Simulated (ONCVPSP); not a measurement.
# Pseudopotential generation for Ba

Barium (Ba, Z = 56), core [Kr] 4d10, reference valence 5s2 5p6 6s2, valence charge 10. Level asked for: ONCV potential, PBE, scalar-relativistic, made with ONCVPSP 4.0.1.

### The input
```
# ATOM AND REFERENCE CONFIGURATION
# atsym  z   nc   nv     iexc    psfile
  Ba 56.00    9    3        4      upf
#
#   n    l    f
    1    0    2.00
    2    0    2.00
    2    1    6.00
    3    0    2.00
    3    1    6.00
    3    2   10.00
    4    0    2.00
    4    1    6.00
    4    2   10.00
    5    0    2.00
    5    1    6.00
    6    0    2.00
#
# PSEUDOPOTENTIAL AND OPTIMIZATION
# lmax
    2
#
#   l,   rc,      ep,       ncon, nbas, qcut
    0    2.30    0.00    4    6    5.70
    1    2.45    0.00    4    8    5.50
    2    2.40    0.44    5    9    3.60
#
# LOCAL POTENTIAL
# lloc, lpopt,  rc(5),   dvloc0
    4    5    1.55    2.00
#
# VANDERBILT-KLEINMAN-BYLANDER PROJECTORs
# l, nproj, debl
    0    2    2.10
    1    2    1.40
    2    1    0.60
#
# MODEL CORE CHARGE
# icmod, fcfact, rcfact
    0    0.00    0.00
#
# LOG DERIVATIVE ANALYSIS
# epsh1, epsh2, depsh
   -3.00    5.00    0.02
#
# OUTPUT GRID
# rlmax, drl
    6.00    0.01
#
# TEST CONFIGURATIONS
# ncnf
    4
# nvcnf
#   n    l    f
    3
    5    0    2.00
    5    1    6.00
    6    0    1.00
#
    3
    5    0    2.00
    5    1    6.00
    6    0    0.00
#
    3
    5    0    2.00
    5    1    6.00
    6    0    1.50
#
    4
    5    0    2.00
    5    1    6.00
    6    0    0.00
    5    2    1.00
#
```

Hardware: 1 CPU thread, shared host.

Run as:
```bash
oncvpsp.x < Ba.dat > Ba.out
```

### Output (extracts)
```
ONCVPSP  (Optimized Norm-Conservinng Vanderbilt PSeudopotential)
scalar-relativistic version 4.0.1

ONCVPSP  (Optimized Norm-Conservinng Vanderbilt PSeudopotential)
scalar-relativistic version 4.0.1 03/01/2019

While it is not required under the terms of the GNU GPL, it is
suggested that you cite D. R. Hamann, Phys. Rev. B 88, 085117 (2013)
in any publication utilizing these pseudopotentials.

test_data: must have ncon+3 <= nbas <= ncon+5, l=   0
 for nproj=2
ERROR: test_data found   1 ERROR; stopping
```

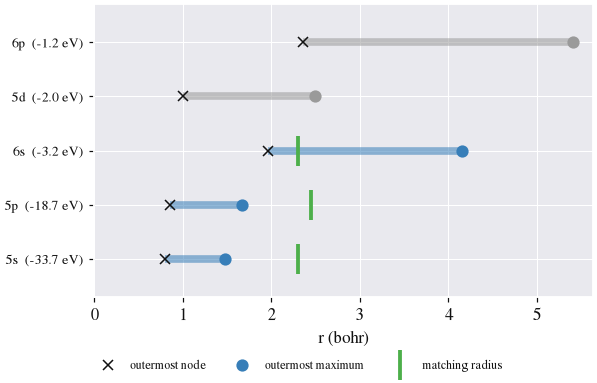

*Outer shells of the all-electron reference atom: each bar runs from the outermost node (or the nucleus) to the outermost maximum of u(r); the tick is the radius chosen for the pseudo-wave. Shells without a tick have no pseudo-wave of their own. Levels, nodes and maxima are from ld1.x, scalar-relativistic.*

- Radii against the shells: 5s: 2.30 bohr, outside the maximum; 5p: 2.45 bohr, outside the maximum; 6s: 2.30 bohr, between node and maximum.

### Outcome

| quantity | value |
| --- | --- |
| outcome | refused by the program |

### Diagnosis

The generator stopped with the message “test_data: must have ncon+3 <= nbas <= ncon+5, l= 0”. In words: the input breaks a rule of the program on the basis size: nbas must lie between ncon + 3 and ncon + 5.

The ONCVPSP run behind this lasted 0.01 s of wall time on one thread (processor not recorded).
